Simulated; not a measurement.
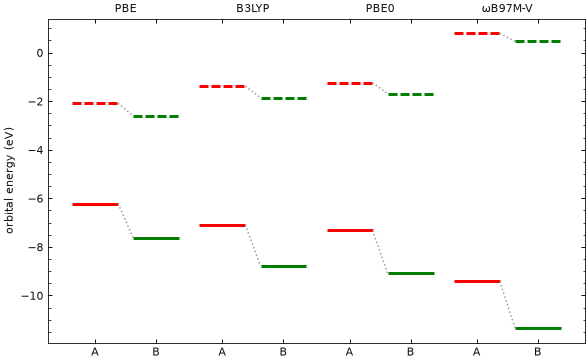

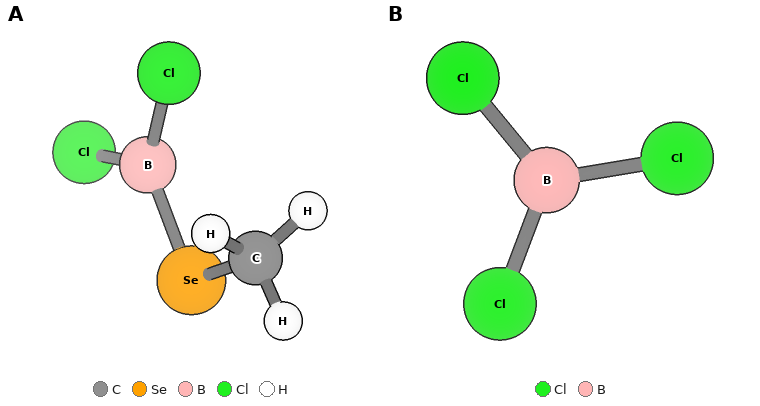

One change: A, CH₃BCl₂Se (SMILES C[Se]B(Cl)Cl), becomes B, BCl₃ (SMILES ClB(Cl)Cl). CH₃Se (bound through Se) on B is replaced by Cl. HOMO (solid) and LUMO (dashed) computed in def2-TZVPP at PBE0-D4/def2-TZVP geometries, both minima by their frequencies, gas phase. Empty levels above zero depend strongly on the basis.

What does the change do to HOMO and LUMO?

PBE: the HOMO falls by 1.43 eV, the LUMO falls by 0.53 eV, and the separation goes from 4.13 to 5.04 eV. B3LYP: the HOMO falls by 1.71 eV, the LUMO falls by 0.47 eV, and the separation goes from 5.70 to 6.94 eV. PBE0: the HOMO falls by 1.77 eV, the LUMO falls by 0.46 eV, and the separation goes from 6.09 to 7.40 eV. ωB97M-V: the HOMO falls by 1.92 eV, the LUMO falls by 0.33 eV, and the separation goes from 10.21 to 11.80 eV.

Do the functionals agree on the effect?

They agree on the direction for both levels; the HOMO shift lies between −1.92 and −1.43 eV and the LUMO shift between −0.53 and −0.33 eV, while the separations themselves differ by up to 6.8 eV between functionals.

Known limits of this run: one conformer of each flexible molecule.
